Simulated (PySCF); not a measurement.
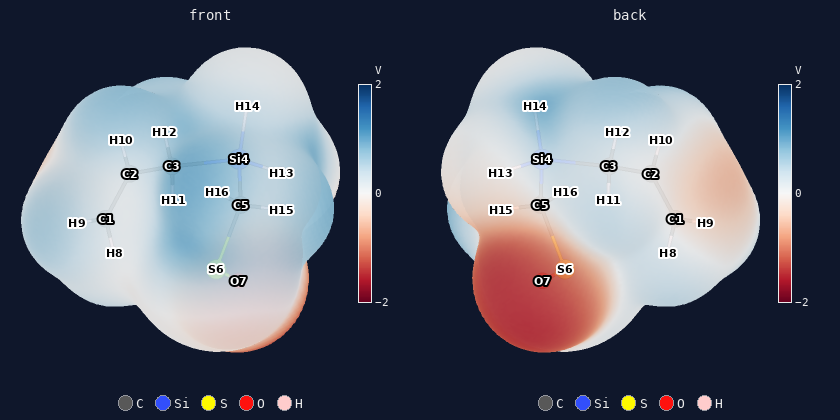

C4H9OSSi (doublet). The electrostatic potential painted on the density surface at 0.001 e/bohr³, seen from the front and from behind; the colour scale runs from red (negative) to blue (positive).

Geometry: GFN2-xTB.

The calculation used PySCF 2.14.0, density-fitted response routines, UKS B3LYP, pcH-1 on C H O S Si, non-relativistic, mean-field spin-orbit, GIAO.

```xyz
16

C    -2.1713    0.4082    0.0158
C    -1.3249   -0.1009   -0.8638
C    -0.3807   -1.2114   -0.5649
Si    1.4194   -0.5780   -0.4323
C     1.3743    1.1457    0.3992
S     0.3068    1.1092    1.8692
O     0.6088   -0.1703    2.5475
H    -2.2656    0.0019    1.0096
H    -2.8190    1.2341   -0.2251
H    -1.2606    0.3156   -1.8615
H    -0.6590   -1.6873    0.3759
H    -0.4322   -1.9672   -1.3494
H     2.2412   -1.4952    0.3526
H     2.0105   -0.3633   -1.7608
H     2.3709    1.4421    0.7198
H     0.9737    1.9256   -0.2433
```

**Which sites attract a positive test charge, and which a negative one?**

A positive charge is drawn to the negative regions and a negative charge to the positive ones. The most negative region (about −1.5 V) lies over O7, the most positive (about +0.9 V) over Si4, S6 and H16. O7 is a likely acceptor of a hydrogen bond.

Cost: the PySCF run behind this (16 atoms in its input) took 99 s of wall time on one thread of Arm Neoverse V1, with a peak memory of 0.97 GiB. The host was shared, so the time is rough.
